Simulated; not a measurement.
# CH$_{5}$BF$_{2}$O: geometry relaxation (part 2 of 3)

Continued. System: CH$_{5}$BF$_{2}$O. Method: RKS PBE0-D4/def2-TZVP. The geometry is a transition state displaced along its imaginary mode. The reaction was set up to form B1–C6 and O2–H5 and to break B1–O2 and H5–C6 (atoms counted from 1 in the order of the input); sticks are drawn by distance alone.

Geometry of the input (Å):
```
B  -0.3148  0.0285  -0.8440
O  0.7234  0.9497  -1.1204
F  -0.2436  -1.1763  -1.4533
F  -1.5676  0.5409  -0.6982
H  0.5702  0.2729  0.3253
C  0.1658  -0.4681  0.9935
H  0.3868  1.8467  -1.1203
H  0.1705  0.2106  1.8342
H  0.9281  -1.2365  1.0473
H  -0.8188  -0.9684  1.0358
```

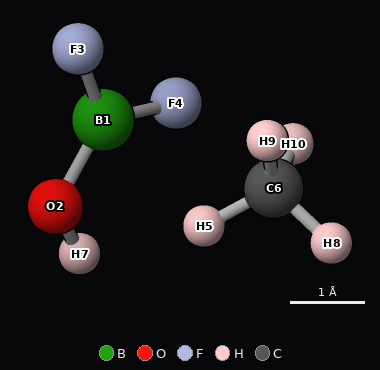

The geometry at step 16 of the log (ball-and-stick view, seen at a tilt; atoms are numbered from 1 in the order of the input).

**Trajectory as extended XYZ, continued**
```
10
Properties=species:S:1:pos:R:3:forces:R:3 step=4 energy=-9274.73495
B    -0.3453    0.2093   -1.2337   -1.5975  -0.9417   0.1697
O     0.6275    1.0687   -1.5430    0.1414   0.7066  -0.2198
F    -0.2255   -1.0968   -1.4932    0.0926   0.7915  -0.0975
F    -1.5454    0.6113   -0.7379    0.8938  -0.0854  -0.5763
H     0.5475    0.1226    0.5207    0.1297   0.0262   0.3316
C     0.2140   -0.5707    1.2957   -0.0240   0.1629  -0.1306
H     0.3670    1.9870   -1.3802    0.1745  -0.3356  -0.0500
H     0.1623    0.0049    2.2197    0.0155  -0.2314   0.0886
H     0.9616   -1.3579    1.3232   -0.0124  -0.1211   0.2691
H    -0.7638   -0.9782    1.0288    0.1863   0.0281   0.2152
10
Properties=species:S:1:pos:R:3:forces:R:3 step=5 energy=-9274.91045
B    -0.4202    0.2139   -1.3503    0.0443   0.1816  -0.4418
O     0.5800    1.0770   -1.6252   -0.1108   0.4697   0.1533
F    -0.2763   -1.0628   -1.6233    0.1080  -0.2049  -0.0371
F    -1.5941    0.6283   -0.9061   -0.2862   0.1142   0.1546
H     0.6640    0.1503    0.6734    0.0291  -0.1792   0.4359
C     0.2657   -0.5788    1.3990   -0.2710   0.2443  -0.4127
H     0.3470    1.9945   -1.4099    0.1478  -0.4984  -0.1317
H     0.1897   -0.0888    2.3798   -0.1097  -0.2239  -0.3115
H     0.9661   -1.4138    1.4397   -0.1206  -0.0135   0.0574
H    -0.7218   -0.9197    1.0229    0.5691   0.1101   0.5336
10
Properties=species:S:1:pos:R:3:forces:R:3 step=6 energy=-9274.95684
B    -0.4899    0.2587   -1.5192    0.3514  -0.1900   0.8296
O     0.5406    1.1092   -1.6827   -0.1261   0.2873  -0.2120
F    -0.2982   -1.0320   -1.6960   -0.0730  -0.0140  -0.3825
F    -1.6550    0.6508   -1.0258   -0.2445   0.1204  -0.2471
H     0.8106    0.0954    0.7979   -0.0315  -0.0623   0.1210
C     0.3116   -0.6025    1.4771    0.0501   0.0720  -0.1243
H     0.3181    2.0155   -1.4392    0.0603  -0.1849  -0.1055
H     0.1727   -0.1190    2.4457   -0.0250  -0.0685  -0.0563
H     0.9454   -1.4842    1.5854   -0.0878   0.0299   0.0290
H    -0.6559   -0.8919    1.0569    0.1261   0.0100   0.1482
10
Properties=species:S:1:pos:R:3:forces:R:3 step=7 energy=-9274.98911
B    -0.4882    0.2492   -1.4816    0.2582   0.0549   0.0122
O     0.5333    1.1095   -1.6790   -0.0756  -0.3359  -0.0784
F    -0.3100   -1.0317   -1.7263   -0.0311  -0.0246  -0.0725
F    -1.6729    0.6540   -1.0488   -0.1298   0.0229  -0.0047
H     0.8635    0.1097    0.8402   -0.1671  -0.1749   0.0727
C     0.3201   -0.6004    1.4765    0.3540   0.1533   0.0260
H     0.3013    2.0108   -1.4655   -0.0402   0.3002   0.0492
H     0.1609   -0.1340    2.4475   -0.0182  -0.0402   0.0547
H     0.9314   -1.4973    1.5914   -0.0670   0.0470   0.0143
H    -0.6395   -0.8696    1.0457   -0.0830  -0.0026  -0.0735
10
Properties=species:S:1:pos:R:3:forces:R:3 step=8 energy=-9274.99827
B    -0.4846    0.2675   -1.5236    0.0994   0.0466  -0.0505
O     0.5271    1.1352   -1.7227   -0.0050  -0.1539  -0.0105
F    -0.3051   -1.0087   -1.7877    0.0051  -0.0602  -0.0365
F    -1.6722    0.6604   -1.0858   -0.0972   0.0223   0.0351
H     0.8280    0.0695    0.8367   -0.0651  -0.0671   0.0320
C     0.3235   -0.6184    1.5201    0.1522   0.0518   0.0117
H     0.2976    2.0356   -1.4915   -0.0193   0.1486   0.0153
H     0.1973   -0.1256    2.4828    0.0066  -0.0185   0.0444
H     0.9404   -1.5095    1.6363   -0.0214   0.0224   0.0228
H    -0.6521   -0.9060    1.1355   -0.0553   0.0080  -0.0637
10
Properties=species:S:1:pos:R:3:forces:R:3 step=9 energy=-9275.00239
B    -0.4913    0.2742   -1.5577   -0.1051  -0.0644  -0.0100
O     0.5127    1.1462   -1.7535    0.0534   0.0762   0.0289
F    -0.3099   -1.0008   -1.8344    0.0111   0.0077  -0.0157
F    -1.6820    0.6554   -1.1087    0.0197  -0.0011   0.0038
H     0.8631    0.0547    0.8833    0.0161   0.0307  -0.0234
C     0.3353   -0.6238    1.5524   -0.0290  -0.0132  -0.0205
H     0.2849    2.0464   -1.5070    0.0114  -0.0186  -0.0292
H     0.2027   -0.1409    2.5194    0.0051  -0.0144   0.0255
H     0.9255   -1.5316    1.6664   -0.0010  -0.0158   0.0318
H    -0.6411   -0.8797    1.1398    0.0182   0.0128   0.0087
10
Properties=species:S:1:pos:R:3:forces:R:3 step=10 energy=-9275.00408
B    -0.5025    0.2743   -1.5833   -0.0373  -0.0259  -0.0149
O     0.5008    1.1518   -1.7655    0.0214   0.0340   0.0309
F    -0.3140   -0.9970   -1.8713    0.0055   0.0054  -0.0103
F    -1.6956    0.6468   -1.1350    0.0042  -0.0004   0.0090
H     0.9099    0.0513    0.9271   -0.0054  -0.0062   0.0061
C     0.3470   -0.6239    1.5729   -0.0336  -0.0255  -0.0338
H     0.2705    2.0495   -1.5129    0.0034  -0.0143  -0.0236
H     0.2079   -0.1576    2.5477   -0.0013  -0.0028   0.0021
H     0.9049   -1.5533    1.6863   -0.0153   0.0172   0.0022
H    -0.6289   -0.8416    1.1340    0.0585   0.0183   0.0324
10
Properties=species:S:1:pos:R:3:forces:R:3 step=11 energy=-9275.00470
B    -0.5071    0.2734   -1.6011    0.0023  -0.0024  -0.0119
O     0.4943    1.1576   -1.7669   -0.0003  -0.0090   0.0224
F    -0.3100   -0.9938   -1.9009    0.0013   0.0095  -0.0062
F    -1.7043    0.6356   -1.1555    0.0017  -0.0014   0.0069
H     0.9337    0.0418    0.9447   -0.0138  -0.0193   0.0138
C     0.3529   -0.6235    1.5854   -0.0110  -0.0312  -0.0172
H     0.2588    2.0522   -1.5100   -0.0050   0.0016  -0.0134
H     0.2232   -0.1612    2.5635    0.0014   0.0039  -0.0031
H     0.8858   -1.5685    1.6959   -0.0180   0.0347  -0.0098
H    -0.6273   -0.8135    1.1448    0.0414   0.0137   0.0184
10
Properties=species:S:1:pos:R:3:forces:R:3 step=12 energy=-9275.00520
B    -0.5074    0.2703   -1.6164    0.0190   0.0069  -0.0063
O     0.4890    1.1644   -1.7618   -0.0164  -0.0296   0.0123
F    -0.2980   -0.9910   -1.9336   -0.0022   0.0216   0.0011
F    -1.7101    0.6165   -1.1727    0.0097  -0.0043   0.0001
H     0.9504    0.0272    0.9501   -0.0128  -0.0170   0.0102
C     0.3559   -0.6215    1.5950   -0.0009  -0.0326   0.0017
H     0.2445    2.0548   -1.4992   -0.0085   0.0032  -0.0046
H     0.2505   -0.1581    2.5759    0.0049  -0.0013  -0.0124
H     0.8595   -1.5835    1.6979   -0.0198   0.0431  -0.0102
H    -0.6342   -0.7788    1.1647    0.0271   0.0099   0.0081
10
Properties=species:S:1:pos:R:3:forces:R:3 step=13 energy=-9275.00562
B    -0.5026    0.2631   -1.6284    0.0207   0.0052  -0.0032
O     0.4836    1.1725   -1.7486   -0.0324  -0.0293   0.0030
F    -0.2743   -0.9895   -1.9678   -0.0059   0.0418   0.0133
F    -1.7132    0.5853   -1.1871    0.0249  -0.0086  -0.0095
H     0.9658    0.0076    0.9457   -0.0191  -0.0163   0.0078
C     0.3560   -0.6165    1.6007   -0.0133  -0.0362   0.0120
H     0.2235    2.0568   -1.4796   -0.0053  -0.0112   0.0015
H     0.2930   -0.1515    2.5855    0.0064  -0.0247  -0.0392
H     0.8183   -1.6014    1.6886   -0.0335   0.0677  -0.0034
H    -0.6502   -0.7263    1.1911    0.0575   0.0117   0.0178
10
Properties=species:S:1:pos:R:3:forces:R:3 step=14 energy=-9275.00602
B    -0.4973    0.2580   -1.6262    0.0111  -0.0032   0.0093
O     0.4814    1.1757   -1.7397   -0.0216  -0.0067  -0.0017
F    -0.2573   -0.9915   -1.9678   -0.0044   0.0293   0.0068
F    -1.7118    0.5686   -1.1874    0.0170  -0.0053  -0.0116
H     0.9702    0.0003    0.9373   -0.0144  -0.0126   0.0077
C     0.3540   -0.6125    1.5967   -0.0203  -0.0331   0.0010
H     0.2122    2.0570   -1.4695   -0.0008  -0.0156   0.0002
H     0.3138   -0.1510    2.5841    0.0033  -0.0207  -0.0319
H     0.7940   -1.6080    1.6745   -0.0290   0.0589  -0.0020
H    -0.6592   -0.6964    1.1981    0.0592   0.0088   0.0222
10
Properties=species:S:1:pos:R:3:forces:R:3 step=15 energy=-9275.00608
B    -0.4822    0.2446   -1.6134   -0.0516   0.0128  -0.0945
O     0.4757    1.1842   -1.7183   -0.0014   0.0196   0.0355
F    -0.2139   -0.9970   -1.9618    0.0107   0.0052   0.0389
F    -1.7114    0.5302   -1.1983    0.0324  -0.0123   0.0231
H     0.9803   -0.0163    0.9180   -0.0159  -0.0117   0.0092
C     0.3494   -0.6033    1.5871   -0.0562  -0.0469  -0.0050
H     0.1822    2.0586   -1.4498    0.0099  -0.0257  -0.0035
H     0.3678   -0.1555    2.5823   -0.0046  -0.0366  -0.0533
H     0.7326   -1.6248    1.6353   -0.0405   0.0909   0.0032
H    -0.6806   -0.6206    1.2189    0.1171   0.0047   0.0464
10
Properties=species:S:1:pos:R:3:forces:R:3 step=16 energy=-9275.00594 accepted=F
B    -0.4779    0.2399   -1.6232    0.0148  -0.0385   0.1216
O     0.4709    1.1911   -1.7083   -0.0378   0.0211  -0.0289
F    -0.1830   -1.0020   -1.9498   -0.0176   0.0431  -0.0308
F    -1.7116    0.5054   -1.2068    0.0293  -0.0007  -0.0552
H     0.9882   -0.0251    0.9126   -0.0251  -0.0137   0.0067
C     0.3473   -0.5982    1.5844   -0.0753  -0.0575   0.0141
H     0.1626    2.0606   -1.4405    0.0104  -0.0254  -0.0099
H     0.4040   -0.1675    2.5866   -0.0093  -0.0554  -0.0792
H     0.6905   -1.6359    1.6075   -0.0483   0.1264   0.0098
H    -0.6910   -0.5682    1.2375    0.1589   0.0004   0.0518
10
Properties=species:S:1:pos:R:3:forces:R:3 step=17 energy=-9275.00701
B    -0.4844    0.2461   -1.6224    0.0048  -0.0139   0.0189
O     0.4737    1.1866   -1.7210   -0.0161  -0.0043  -0.0046
F    -0.2083   -0.9983   -1.9552   -0.0055   0.0256   0.0005
F    -1.7136    0.5284   -1.2056    0.0164  -0.0033  -0.0137
H     0.9835   -0.0161    0.9250   -0.0041  -0.0013   0.0002
C     0.3503   -0.6038    1.5904    0.0002  -0.0040   0.0009
H     0.1782    2.0607   -1.4552    0.0011  -0.0053  -0.0008
H     0.3737   -0.1668    2.5884    0.0022  -0.0058  -0.0037
H     0.7243   -1.6264    1.6294   -0.0035   0.0072   0.0016
H    -0.6774   -0.6103    1.2261    0.0046   0.0051   0.0007
10
Properties=species:S:1:pos:R:3:forces:R:3 step=18 energy=-9275.00728
B    -0.4794    0.2413   -1.6211    0.0011  -0.0121   0.0143
O     0.4706    1.1902   -1.7159   -0.0138   0.0008  -0.0018
F    -0.1905   -1.0008   -1.9513   -0.0042   0.0198   0.0003
F    -1.7134    0.5132   -1.2119    0.0145  -0.0030  -0.0109
H     0.9877   -0.0192    0.9233   -0.0042  -0.0009  -0.0005
C     0.3488   -0.6003    1.5889   -0.0116  -0.0129   0.0064
H     0.1657    2.0617   -1.4519    0.0027  -0.0068  -0.0022
H     0.3960   -0.1769    2.5924   -0.0006  -0.0134  -0.0172
H     0.6983   -1.6326    1.6097   -0.0106   0.0246   0.0021
H    -0.6839   -0.5765    1.2378    0.0266   0.0037   0.0095
10
Properties=species:S:1:pos:R:3:forces:R:3 step=19 energy=-9275.00657 accepted=F
B    -0.4664    0.2278   -1.6200   -0.0006  -0.0098   0.0070
O     0.4615    1.1997   -1.7055   -0.0298   0.0064   0.0085
F    -0.1424   -1.0082   -1.9412   -0.0099   0.0340   0.0058
F    -1.7131    0.4715   -1.2306    0.0307  -0.0074  -0.0126
H     1.0002   -0.0224    0.9258   -0.0086  -0.0057  -0.0051
C     0.3452   -0.5903    1.5874   -0.0912  -0.0862   0.0562
H     0.1316    2.0643   -1.4475    0.0097  -0.0246  -0.0095
H     0.4569   -0.2143    2.6086   -0.0289  -0.0680  -0.1298
H     0.6255   -1.6480    1.5500   -0.0558   0.1806   0.0150
H    -0.6991   -0.4799    1.2732    0.1844  -0.0193   0.0645
10
Properties=species:S:1:pos:R:3:forces:R:3 step=20 energy=-9275.00378 accepted=F
B    -0.4760    0.2403   -1.6175    0.0051   0.1682  -0.1767
O     0.4636    1.1935   -1.7306    0.1790  -0.0018   0.0252
F    -0.1898   -0.9912   -1.9625    0.0959  -0.3243  -0.0255
F    -1.7067    0.5094   -1.2151   -0.2402   0.0452   0.1524
H     0.9872   -0.0213    0.9297    0.0060   0.0053   0.0001
C     0.3487   -0.6019    1.5960   -0.0145  -0.0125  -0.0105
H     0.1631    2.0613   -1.4590   -0.0391   0.1103   0.0285
H     0.4007   -0.1821    2.6005    0.0000  -0.0103  -0.0118
H     0.6936   -1.6355    1.6111   -0.0054   0.0161   0.0062
H    -0.6844   -0.5725    1.2474    0.0131   0.0039   0.0121
10
Properties=species:S:1:pos:R:3:forces:R:3 step=21 energy=-9275.00740
B    -0.4784    0.2402   -1.6207    0.0029  -0.0011   0.0010
O     0.4695    1.1909   -1.7160   -0.0013  -0.0016  -0.0001
F    -0.1871   -1.0009   -1.9506    0.0013  -0.0004  -0.0006
F    -1.7132    0.5101   -1.2137   -0.0017  -0.0001  -0.0003
H     0.9885   -0.0190    0.9242   -0.0006   0.0007  -0.0006
C     0.3486   -0.5997    1.5892    0.0002  -0.0020   0.0009
H     0.1633    2.0618   -1.4523   -0.0008   0.0019  -0.0001
H     0.4003   -0.1811    2.5939    0.0010  -0.0038  -0.0018
H     0.6926   -1.6332    1.6051   -0.0024   0.0027   0.0002
H    -0.6842   -0.5691    1.2410    0.0015   0.0037   0.0013
10
Properties=species:S:1:pos:R:3:forces:R:3 step=22 energy=-9275.00781
B    -0.4711    0.2319   -1.6195    0.0046   0.0048  -0.0080
O     0.4638    1.1959   -1.7107   -0.0024  -0.0022   0.0048
F    -0.1594   -1.0059   -1.9433    0.0007  -0.0015   0.0018
F    -1.7132    0.4858   -1.2246   -0.0019  -0.0016   0.0032
H     0.9970   -0.0184    0.9286    0.0011  -0.0015  -0.0018
C     0.3467   -0.5935    1.5883   -0.0136  -0.0184   0.0137
H     0.1435    2.0630   -1.4513   -0.0005  -0.0009  -0.0020
H     0.4344   -0.2072    2.6042   -0.0063  -0.0147  -0.0263
H     0.6493   -1.6409    1.5674   -0.0131   0.0371  -0.0007
H    -0.6910   -0.5108    1.2608    0.0314  -0.0011   0.0154
10
Properties=species:S:1:pos:R:3:forces:R:3 step=23 energy=-9275.00681 accepted=F
B    -0.4596    0.2182   -1.6189    0.0104   0.0184  -0.0109
O     0.4546    1.2027   -1.7044   -0.0071  -0.0045   0.0099
F    -0.1157   -1.0139   -1.9316   -0.0023  -0.0010   0.0025
F    -1.7121    0.4468   -1.2417    0.0004  -0.0050   0.0043
H     1.0088   -0.0124    0.9393    0.0020  -0.0119  -0.0041
C     0.3435   -0.5831    1.5880   -0.0894  -0.0964   0.0701
H     0.1129    2.0639   -1.4521   -0.0009  -0.0098  -0.0061
H     0.4884   -0.2569    2.6228   -0.0431  -0.0621  -0.1532
H     0.5792   -1.6494    1.5015   -0.0522   0.2086   0.0159
H    -0.7001   -0.4157    1.2971    0.1822  -0.0363   0.0716
10
Properties=species:S:1:pos:R:3:forces:R:3 step=24 energy=-9275.00196 accepted=F
B    -0.4647    0.2356   -1.6330   -0.3479  -0.3663   0.3794
O     0.4627    1.1970   -1.7044    0.2160   0.1623  -0.1675
F    -0.1485   -1.0086   -1.9338    0.0141   0.0846  -0.0946
F    -1.7080    0.4734   -1.2146    0.1374   0.0335  -0.1598
H     0.9975   -0.0153    0.9317   -0.0155  -0.0001   0.0139
C     0.3447   -0.5918    1.5883    0.0072   0.0232  -0.0036
H     0.1338    2.0648   -1.4655   -0.0212   0.0850   0.0395
H     0.4446   -0.2258    2.6091    0.0211   0.0078   0.0196
H     0.6315   -1.6408    1.5469    0.0036  -0.0324  -0.0020
H    -0.6937   -0.4884    1.2751   -0.0148   0.0025  -0.0247
10
Properties=species:S:1:pos:R:3:forces:R:3 step=25 energy=-9275.00797
B    -0.4695    0.2302   -1.6196   -0.0101  -0.0076   0.0013
O     0.4629    1.1964   -1.7096    0.0049   0.0012  -0.0008
F    -0.1543   -1.0072   -1.9416    0.0015   0.0043   0.0008
F    -1.7130    0.4809   -1.2263    0.0060  -0.0009  -0.0017
H     0.9984   -0.0166    0.9307    0.0008  -0.0007   0.0002
C     0.3463   -0.5921    1.5883   -0.0003  -0.0012   0.0027
H     0.1398    2.0632   -1.4526   -0.0018   0.0016   0.0001
H     0.4404   -0.2154    2.6065   -0.0014  -0.0032  -0.0037
H     0.6403   -1.6407    1.5579   -0.0032   0.0053  -0.0028
H    -0.6913   -0.4987    1.2662    0.0036   0.0013   0.0040
10
Properties=species:S:1:pos:R:3:forces:R:3 step=26 energy=-9275.00835
B    -0.4636    0.2227   -1.6189   -0.0146  -0.0113   0.0095
O     0.4586    1.1988   -1.7066    0.0057   0.0032  -0.0039
F    -0.1328   -1.0126   -1.9339    0.0007   0.0093  -0.0004
F    -1.7121    0.4609   -1.2333    0.0109  -0.0007  -0.0057
H     1.0048   -0.0096    0.9393    0.0009  -0.0032   0.0021
C     0.3446   -0.5861    1.5879   -0.0040  -0.0069   0.0088
H     0.1248    2.0631   -1.4552   -0.0023  -0.0020   0.0000
H     0.4658   -0.2461    2.6166   -0.0044  -0.0072  -0.0166
H     0.6043   -1.6423    1.5191   -0.0066   0.0207  -0.0030
H    -0.6943   -0.4488    1.2850    0.0137  -0.0019   0.0091
10
Properties=species:S:1:pos:R:3:forces:R:3 step=27 energy=-9275.00819 accepted=F
B    -0.4548    0.2106   -1.6172   -0.0165  -0.0110   0.0043
O     0.4528    1.2008   -1.7039   -0.0050   0.0041   0.0002
F    -0.1023   -1.0214   -1.9229   -0.0033   0.0253   0.0056
F    -1.7102    0.4316   -1.2430    0.0245  -0.0034  -0.0078
H     1.0135    0.0064    0.9563    0.0008  -0.0124   0.0048
C     0.3418   -0.5762    1.5879   -0.0467  -0.0653   0.0527
H     0.1036    2.0619   -1.4612    0.0008  -0.0169  -0.0025
H     0.5022   -0.2984    2.6330   -0.0298  -0.0375  -0.1159
H     0.5516   -1.6412    1.4549   -0.0310   0.1442   0.0146
H    -0.6982   -0.3739    1.3160    0.1062  -0.0272   0.0440
```

The PBE0-D4/def2-TZVP run behind this (10 atoms in its input) took 93 s on 4 threads of Arm Neoverse V1. Launch command: `dft run in.yaml --threads 4 --pin off --events-out ev --progress --plain --max-ram 9574MiB`. The host was shared with other jobs. The program was a development build.
